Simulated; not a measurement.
# HfO2 monolayer (2H): a soft mode frozen in, part 2 of 3

Aim: this structure of HfO2 monolayer (2H) is to be tested for unstable modes, and one is followed downhill.

DFT PBEsol, scalar-relativistic, plane waves, PAW.

So far, highest frequency on the path or at a solved wavevector (cm⁻¹): step 2 (the dispersion) 695. Also lowest frequency on the path (cm⁻¹): step 2 -173.

## (6) Relaxing from the distorted cell

Starting from the lowest point found, all atoms and the cell are let go, so that strain and other modes of the same symmetry can join in.

The input, input.yaml:

```yaml
crystal:
  lattice:
    - [3.0837656031, 0.0, 0.0]
    - [-1.5418828015, 2.6706193516, 0.0]
    - [0.0, 0.0, 28.7]
  atoms:
    - { symbol: Hf, position: [0.3333333333, 0.6666666667, 0.3484320557] }
    - { symbol: O, position: [0.6264183526, 0.3422974524, 0.3887651227] }
    - { symbol: O, position: [0.7069149807, 0.3243692143, 0.3080989888] }
  periodic: [true, true, false]
kpoints:
  mp_grid: { grid: [12, 12, 1] }
hamiltonian:
  xc: pbesol
scf:
  occupations: { method: fixed }
output:
  forces: true
  stress: true
  eigenvalues: true
relax:
  adjacent_minimum: "off"
  f_tol: 0.002
  max_steps: 120
  cell: { stress_2d_tol: 0.005 }
```

The run is started by

```
$ dft run input.yaml --threads 8 --pin off --max-ram 14336MiB --backend cpu --events-out ev --progress --plain --runs-dir out
```

Numbers of over 12 decimals in the logs are rounded to 6 here.

The log of the run:

```text
[...]
Crystal: 3 atoms, lattice volume = 236.361 Å³
Basis set: ecut = 420 eV, 4607 PW (Γ), exchange–correlation on 48×48×384 points (8 copies of the dense FFT grid, shifted against one another)
Bands: 23, of which v1, the nominal top of the filled ones, is band 19 counted from 1 (18 counted from 0)
Symmetry: 1 space group operations
[...]
k-points: 74 of 144 (time reversal used)
[...]
SCF iter   1: F=—  HF=-16722.878009 eV  |F-HF|=—  |Δ(HF+E_count)|=         —  Δρ=7.62e-3  dr2=1.16e-1  ethr=1.77e-3  ⟨swp⟩=7.1  Hψ=10198  notcnv=0  defer=146
[...]
SCF iter  10: F=-16722.856048 eV  HF=-16722.856048 eV  |F-HF|=2.66e-10  |Δ(HF+E_count)|=   5.70e-9  Δρ=2.52e-7  dr2=1.17e-10  ethr=1.49e-11  ⟨swp⟩=4.0  Hψ=7620  notcnv=0
SCF 1 converged in 10 iterations: F = -16722.856048 eV  dr2 = 1.17e-10
[...]
relax step   1: F+E_penalty+E_count = -16722.85604843 eV  Δ(F+E_penalty+E_count) = +0.000e0 eV  max|allowed force component| = 3.514e-1 eV/Å  Δτ_max = 0.0000 Å  P = +1.235 N/m  Ω = 236.361 Å³  fix = [c, alpha, beta]  reactions: c +0.000 N/m; alpha +0.000, beta +0.000 N/m/rad  (10 SCF iters, dr2 threshold 1.00e-7 eV, accepted)
Crystal: 3 atoms, lattice volume = 240.432 Å³
Basis set: ecut = 420 eV, 4647 PW (Γ), exchange–correlation on 48×48×384 points (8 copies of the dense FFT grid, shifted against one another)
[...]
iter 1 solved again at ethr=6.23e-6 eV; its pass at ethr=3.10e-3 eV (dr2=2.37e-3 eV) is discarded
[...]
SCF iter   8: F=-16722.858559 eV  HF=-16722.858559 eV  |F-HF|=4.47e-9  |Δ(HF+E_count)|=   2.35e-8  Δρ=1.65e-6  dr2=2.82e-9  ethr=8.04e-11  ⟨swp⟩=3.1  Hψ=6522  notcnv=0
SCF 2 converged in 8 iterations: F = -16722.858559 eV  dr2 = 2.82e-9
relax step   2: F+E_penalty+E_count = -16722.85855909 eV  Δ(F+E_penalty+E_count) = -2.511e-3 eV  max|allowed force component| = 2.278e-1 eV/Å  Δτ_max = 0.0186 Å  P = -0.531 N/m  Ω = 240.432 Å³  energy of the carried Pulay correction = -2.966e-3 eV  fix = [c, alpha, beta]  reactions: c -0.000 N/m; alpha -0.000, beta -0.000 N/m/rad  (8 SCF iters, dr2 threshold 3.00e-7 eV, accepted)
Crystal: 3 atoms, lattice volume = 239.755 Å³
Basis set: ecut = 420 eV, 4631 PW (Γ), exchange–correlation on 48×48×384 points (8 copies of the dense FFT grid, shifted against one another)
[...]
SCF iter   8: F=-16722.866158 eV  HF=-16722.866158 eV  |F-HF|=3.46e-10  |Δ(HF+E_count)|=   4.51e-9  Δρ=6.27e-7  dr2=3.96e-10  ethr=1.88e-11  ⟨swp⟩=3.6  Hψ=7330  notcnv=0
SCF 3 converged in 8 iterations: F = -16722.866158 eV  dr2 = 3.96e-10
relax step   3: F+E_penalty+E_count = -16722.86615837 eV  Δ(F+E_penalty+E_count) = -7.599e-3 eV  max|allowed force component| = 1.629e-1 eV/Å  Δτ_max = 0.0141 Å  P = -0.190 N/m  Ω = 239.755 Å³  energy of the carried Pulay correction = -2.476e-3 eV  fix = [c, alpha, beta]  reactions: c -0.000 N/m; alpha -0.000, beta -0.000 N/m/rad  (8 SCF iters, dr2 threshold 3.00e-7 eV, accepted)
[... from here on, the SCF cycles and remarks between the steps are left out ...]
relax step   4: F+E_penalty+E_count = -16722.89395674 eV  Δ(F+E_penalty+E_count) = -2.780e-2 eV  max|allowed force component| = 1.216e-1 eV/Å  Δτ_max = 0.1225 Å  P = +1.838 N/m  Ω = 240.570 Å³  energy of the carried Pulay correction = -3.066e-3 eV  fix = [c, alpha, beta]  reactions: c -0.000 N/m; alpha +0.000, beta +0.000 N/m/rad  (8 SCF iters, dr2 threshold 3.00e-7 eV, accepted)
relax step   5: F+E_penalty+E_count = -16722.97761496 eV  Δ(F+E_penalty+E_count) = -8.366e-2 eV  max|allowed force component| = 7.700e-1 eV/Å  Δτ_max = 0.1963 Å  P = +2.990 N/m  Ω = 247.191 Å³  energy of the carried Pulay correction = -7.781e-3 eV  fix = [c, alpha, beta]  reactions: c +0.000 N/m; alpha +0.000, beta +0.000 N/m/rad  (9 SCF iters, dr2 threshold 3.00e-7 eV, accepted)
relax step   6: F+E_penalty+E_count = -16723.24580491 eV  Δ(F+E_penalty+E_count) = -2.682e-1 eV  max|allowed force component| = 1.340e0 eV/Å  Δτ_max = 0.1951 Å  P = +2.072 N/m  Ω = 254.393 Å³  energy of the carried Pulay correction = -1.276e-2 eV  fix = [c, alpha, beta]  reactions: c +0.000 N/m; alpha +0.000, beta +0.000 N/m/rad  (10 SCF iters, dr2 threshold 3.00e-7 eV, accepted)
relax step   7: F+E_penalty+E_count = -16723.57455041 eV  Δ(F+E_penalty+E_count) = -3.287e-1 eV  max|allowed force component| = 1.527e0 eV/Å  Δτ_max = 0.1921 Å  P = +0.864 N/m  Ω = 259.117 Å³  energy of the carried Pulay correction = -1.596e-2 eV  fix = [c, alpha, beta]  reactions: c -0.000 N/m; alpha +0.000, beta +0.000 N/m/rad  (10 SCF iters, dr2 threshold 3.00e-7 eV, accepted)
relax step   8: F+E_penalty+E_count = -16724.05297289 eV  Δ(F+E_penalty+E_count) = -4.784e-1 eV  max|allowed force component| = 1.068e0 eV/Å  Δτ_max = 0.1966 Å  P = -1.282 N/m  Ω = 261.182 Å³  energy of the carried Pulay correction = -1.733e-2 eV  fix = [c, alpha, beta]  reactions: c +0.000 N/m; alpha -0.000, beta -0.000 N/m/rad  (10 SCF iters, dr2 threshold 3.00e-7 eV, accepted)
relax step   9: F+E_penalty+E_count = -16724.42070591 eV  Δ(F+E_penalty+E_count) = -3.677e-1 eV  max|allowed force component| = 4.278e-1 eV/Å  Δτ_max = 0.1927 Å  P = -0.206 N/m  Ω = 254.148 Å³  energy of the carried Pulay correction = -1.260e-2 eV  fix = [c, alpha, beta]  reactions: c -0.000 N/m; alpha -0.000, beta -0.000 N/m/rad  (10 SCF iters, dr2 threshold 3.00e-7 eV, accepted)
relax step  10: F+E_penalty+E_count = -16724.42832835 eV  Δ(F+E_penalty+E_count) = -7.622e-3 eV  max|allowed force component| = 7.115e-2 eV/Å  Δτ_max = 0.0423 Å  P = -0.924 N/m  Ω = 258.883 Å³  energy of the carried Pulay correction = -1.580e-2 eV  fix = [c, alpha, beta]  reactions: c +0.000 N/m; alpha -0.000, beta -0.000 N/m/rad  (7 SCF iters, dr2 threshold 3.00e-7 eV, accepted)
relax step  11: F+E_penalty+E_count = -16724.43363684 eV  Δ(F+E_penalty+E_count) = -5.308e-3 eV  max|allowed force component| = 5.362e-2 eV/Å  Δτ_max = 0.0111 Å  P = +0.464 N/m  Ω = 255.573 Å³  energy of the carried Pulay correction = -1.357e-2 eV  fix = [c, alpha, beta]  reactions: c +0.000 N/m; alpha +0.000, beta +0.000 N/m/rad  (6 SCF iters, dr2 threshold 3.00e-7 eV, accepted)
relax step  12: F+E_penalty+E_count = -16724.43356573 eV  Δ(F+E_penalty+E_count) = +7.111e-5 eV  max|allowed force component| = 9.861e-4 eV/Å  Δτ_max = 0.0008 Å  P = +0.008 N/m  Ω = 256.272 Å³  energy of the carried Pulay correction = -1.404e-2 eV  fix = [c, alpha, beta]  reactions: c +0.000 N/m; alpha +0.000, beta +0.000 N/m/rad  (5 SCF iters, dr2 threshold 3.00e-7 eV, accepted)
relax step  13: F+E_penalty+E_count = -16724.43355702 eV  Δ(F+E_penalty+E_count) = +8.710e-6 eV  max|allowed force component| = 3.427e-4 eV/Å  Δτ_max = 0.0000 Å  P = -0.000 N/m  Ω = 256.285 Å³  energy of the carried Pulay correction = -1.405e-2 eV  fix = [c, alpha, beta]  reactions: c -0.000 N/m; alpha -0.000, beta -0.000 N/m/rad  (6 SCF iters, dr2 threshold 1.31e-10 eV, accepted)
relax step  14: F+E_penalty+E_count = -16724.45767631 eV  Δ(F+E_penalty+E_count) = -2.412e-2 eV  max|allowed force component| = 5.217e-3 eV/Å  Δτ_max = 0.0000 Å  P = +0.514 N/m  Ω = 256.285 Å³  fix = [c, alpha, beta]  reactions: c -0.000 N/m; alpha +0.000, beta +0.000 N/m/rad  stress off target by 5.14e-1 N/m on what of the cell is left free  SCF on the basis re-selected at this cell (its energy is not comparable with the rows above)  (11 SCF iters)
relax step  15: F+E_penalty+E_count = -16724.45752532 eV  Δ(F+E_penalty+E_count) = +1.510e-4 eV  max|allowed force component| = 7.625e-3 eV/Å  Δτ_max = 0.0033 Å  P = +0.054 N/m  Ω = 257.388 Å³  energy of the carried Pulay correction = -8.069e-4 eV  fix = [c, alpha, beta]  reactions: c -0.000 N/m; alpha +0.000, beta +0.000 N/m/rad  (5 SCF iters, dr2 threshold 3.00e-7 eV, accepted)
relax step  16: F+E_penalty+E_count = -16724.45744629 eV  Δ(F+E_penalty+E_count) = +7.903e-5 eV  max|allowed force component| = 1.979e-3 eV/Å  Δτ_max = 0.0002 Å  P = -0.004 N/m  Ω = 257.504 Å³  energy of the carried Pulay correction = -8.934e-4 eV  fix = [c, alpha, beta]  reactions: c -0.000 N/m; alpha -0.000, beta -0.000 N/m/rad  (5 SCF iters, dr2 threshold 4.85e-9 eV, accepted)
[...]
SCF iter   9: F=-16724.458483 eV  HF=-16724.458483 eV  |F-HF|=3.64e-11  |Δ(HF+E_count)|=   2.38e-9  Δρ=3.70e-9  dr2=2.64e-14  ethr=1.00e-12  ⟨swp⟩=21.0  Hψ=13719  notcnv=0
SCF 17 converged in 9 iterations: F = -16724.458483 eV  dr2 = 2.64e-14
relax step  17: F+E_penalty+E_count = -16724.45848259 eV  Δ(F+E_penalty+E_count) = -1.036e-3 eV  max|allowed force component| = 1.842e-3 eV/Å  Δτ_max = 0.0000 Å  P = +0.004 N/m  Ω = 257.504 Å³  fix = [c, alpha, beta]  reactions: c +0.000 N/m; alpha +0.000, beta +0.000 N/m/rad  stress off target by 3.95e-3 N/m on what of the cell is left free  SCF on the basis re-selected at this cell (its energy is not comparable with the rows above)  (9 SCF iters)
[...]
SCF converged after 9 iterations
Free energy (F): -16724.458483 eV
[...]
Internal energy: -16724.458483 eV  (E = F + TS)
E sigma→0 (E₀):  -16724.458483 eV
Fermi energy:    -7.916645 eV
[...]
--- Forces (eV/Å), atoms counted from 1 ---
  atom   1  Hf     0.00004309     0.00004204     0.00037161
  atom   2  O      0.00000931    -0.00007904    -0.00184221
  atom   3  O     -0.00005240     0.00003700     0.00147062
  max |Σ_I F_I| component: 1.10e-8 eV/Å
--- 2D stress c σ (N/m, compression-positive) ---
        0.003835       0.000043      -0.000000
        0.000043       0.003929      -0.000000
       -0.000000      -0.000000       0.000000
  P = ½ c Tr σ = 0.0039 N/m
--- Band table (eV; the first three rows and the last of 74) ---
  k-point 0: bands = [... 15 lower, -11.2637, -8.5530, -8.1157, -8.1157, -2.7542, -2.7542, -2.3118, -0.4652]
  k-point 1: bands = [... 15 lower, -11.1776, -8.5078, -8.3645, -8.2235, -2.7635, -2.5804, -2.0941, -0.3948]
  k-point 2: bands = [... 15 lower, -10.9569, -9.1263, -8.4772, -8.1827, -2.8251, -2.1390, -1.6554, -0.2428]
  k-point 73: bands = [... 15 lower, -9.7511, -9.2884, -8.8607, -8.3299, -3.0585, -1.7831, -0.6578, 2.0827]
--- Relaxed structure (15 steps of the walk, 15 accepted, 2 SCFs on fresh bases) ---
  F+E_penalty+E_count = -16724.45848259 eV   max|allowed force component| = 1.842e-3 eV/Å   (the final SCF, on the basis selected at the relaxed cell)
  cell:  # Å, volume = 257.5038 Å³
    - [3.218740, -1.8311573349340713e-6, 0]
    - [-1.609372, 2.787507, 0]
    - [0, 0, 28.7]
  atoms:
    - { symbol: Hf, position: [0.222220, 0.777776, 0.348432] }
    - { symbol: O, position: [0.555557, 0.444447, 0.382066] }
    - { symbol: O, position: [0.888890, 0.111110, 0.314799] }
```

The job ended after 2.1 min (8 threads of Arm Neoverse V1, shared host; peak memory 0.95 GiB; 16 min of CPU time).

Relaxation path:

| step | energy less that of the first step (eV) | largest force component (eV/Å) | volume (Å³) |
| --- | --- | --- | --- |
| 1 | 0.0000 | 0.3514 | 236.36 |
| 2 | -0.0025 | 0.2278 | 240.43 |
| 3 | -0.0101 | 0.1629 | 239.75 |
| 4 | -0.0379 | 0.1216 | 240.57 |
| 5 | -0.1216 | 0.7700 | 247.19 |
| 6 | -0.3898 | 1.3395 | 254.39 |
| 7 | -0.7185 | 1.5271 | 259.12 |
| 8 | -1.1969 | 1.0682 | 261.18 |
| 9 | -1.5647 | 0.4278 | 254.15 |
| 10 | -1.5723 | 0.0712 | 258.88 |
| 11 | -1.5776 | 0.0536 | 255.57 |
| 12 | -1.5775 | 0.0010 | 256.27 |
| 13 | -1.5775 | 0.0003 | 256.29 |
| 14* | -1.6016 | 0.0052 | 256.29 |
| 15 | -1.6015 | 0.0076 | 257.39 |
| 16 | -1.6014 | 0.0020 | 257.50 |
| 17* | -1.6024 | 0.0018 | 257.50 |

Relaxation steps marked * repeat the geometry before them on a plane-wave basis chosen anew for their cell, so energy and pressure can jump there.

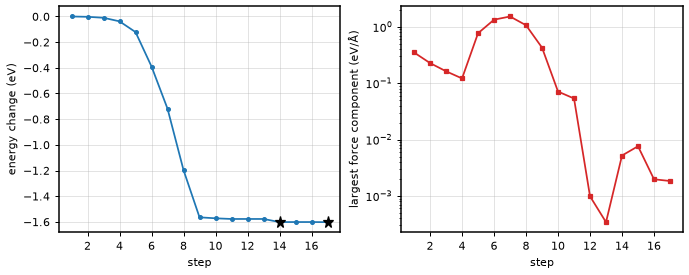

Energy and largest force along the relaxation. Stars mark steps on a basis chosen anew.

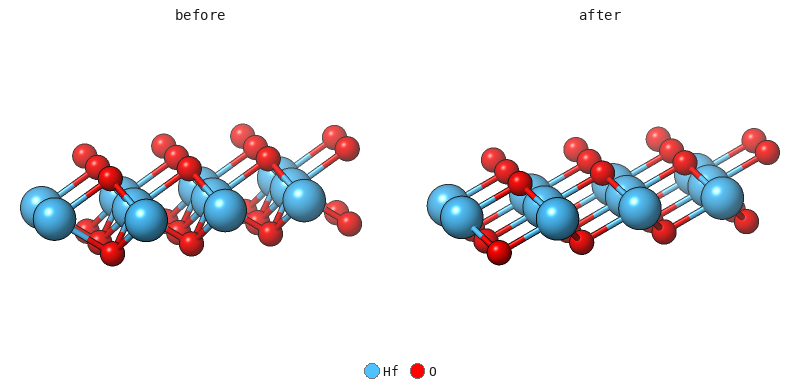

The structure before and after the relaxation, drawn at the same scale.

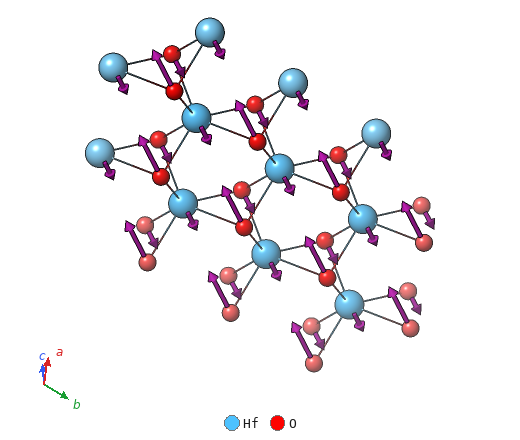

Displacements in the relaxation, exaggerated, measured against the changing cell; the longest in the cell stands for 1.12 Å. 2×3×1 cells are drawn. Some periodic images of atoms are drawn too.

| cell as run | before | after | change |
| --- | --- | --- | --- |
| a (Å) | 3.084 | 3.219 | +4.4 % |
| b (Å) | 3.084 | 3.219 | +4.4 % |

The atoms that moved most (Å, along periodic axes as changes of fractional coordinates times the final cell, across vacuum about the mean position):

| atom | dx | dy | dz | length |
| --- | --- | --- | --- | --- |
| O3 | 0.929 | -0.594 | 0.192 | 1.120 |
| Hf1 | -0.536 | 0.310 | 0.000 | 0.619 |
| O2 | -0.392 | 0.285 | -0.192 | 0.522 |

The relaxed structure:

```xyz
3
Lattice="3.2187 0.0000 0.0000 -1.6094 2.7875 0.0000 0.0000 0.0000 28.7000" Properties=species:S:1:pos:R:3
Hf   -0.5365    2.1681   10.0000
O     1.0729    1.2389   10.9653
O     2.6823    0.3097    9.0347
```

Numbers from this step:

* gap on the k-mesh: 4.858 eV
* area per atom: 2.991 Å²

The distorted start has space group P1; the relaxation ends in P-3m1.

## (7) The new phase in its own primitive cell

The relaxed structure is symmetrised, reduced to its primitive cell and relaxed tightly, as its phonons need.

The input, input.yaml:

```yaml
crystal:
  lattice:
    - [3.2187400157, -1.8312e-06, 0.0]
    - [-1.6093715936, 2.7875070001, 0.0]
    - [0.0, 0.0, 28.7]
  atoms:
    - { symbol: Hf, position: [0.2222203933, 0.7777764596, 0.3484317503] }
    - { symbol: O, position: [0.5555565031, 0.4444465785, 0.3820658735] }
    - { symbol: O, position: [0.8888897702, 0.1111102953, 0.3147985434] }
  periodic: [true, true, false]
kpoints:
  mp_grid: { grid: [9, 9, 1] }
hamiltonian:
  xc: pbesol
scf:
  occupations: { method: fixed }
output:
  forces: true
  stress: true
  eigenvalues: true
relax:
  adjacent_minimum: "off"
  f_tol: 0.001
  max_steps: 60
  cell: { stress_2d_tol: 0.002 }
```

The log of the run:

```text
[...]
--- Relaxed structure (3 steps of the walk, 3 accepted, 1 SCFs on fresh bases) ---
[...]
cell:  # Å, volume = 257.5229 Å³
    - [3.218857, -6.681316385145358e-11, 0]
    - [-1.609428, 2.787612, 0]
    - [0, 0, 28.7]
  atoms:
    - { symbol: Hf, position: [0.222222, 0.7777777778, 0.348432] }
    - { symbol: O, position: [0.555556, 0.444444, 0.382060] }
    - { symbol: O, position: [0.888889, 0.111111, 0.314804] }
[key lines of the parts left out:]
SCF converged after 9 iterations
Free energy (F): -16724.458395 eV
Fermi energy:    -7.937418 eV
P = ½ c Tr σ = 0.0003 N/m
```

Elapsed: 4 s, on 8 threads; peak memory 0.69 GiB; 26 s of CPU time.

Little changed from the start: no atom moved by 0.005 Å and no cell edge by 0.1 %.

This step gave:

| Item | Value |
| --- | --- |
| gap on the k-mesh | 4.898 eV |
| direct gap on mesh | 5.103 eV |

The largest force component left is 0.020 meV/Å, within the tolerances set.

(Continued in part 3 of 3.)

[Logs are printed without paths, hosts, clocks, repeated set-up lines and the standing remarks that a program may print on its own settings, such as how far it seeks lower states.]

[Hosts, paths, dates, database ids (printed as entryN), source tags and the programs' standing remarks are cut or masked in the printed files.]
